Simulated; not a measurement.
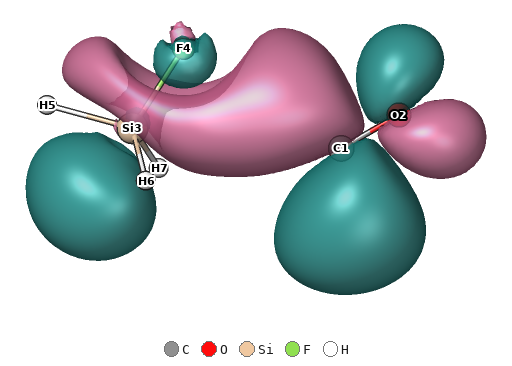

Figure. CO···FH3Si (SMILES [C-]#[O+].[SiH3]F). The LUMO at ±0.06 Å⁻³ᐟ² (teal and pink are the two phases), seen across its widest extent.

Geometry: PBE0-D4/def2-TZVP.

Method: RKS PBE0-D4/def2-TZVPPD.

```xyz
7

C    -0.3858   -0.5373   -2.2820
O    -0.1543   -0.1808   -3.3213
Si    0.0885    0.1146    1.1436
F     0.7664    1.1252    0.1013
H     0.4212    0.5878    2.5088
H     0.6411   -1.2403    0.9165
H    -1.3771    0.1307    0.9331
```

**What is the character of this orbital?**

By Hirshfeld shares it lies mainly on C1 (about 55 %), O2 (about 25 %) and Si3 (about 15 %). Its energy is −0.79 eV.

Timing: the PBE0-D4/def2-TZVPPD run behind this (7 atoms in its input) needed 2 s (wall time) on 4 threads of Arm Neoverse V1. The host was shared, and the program was a development build.
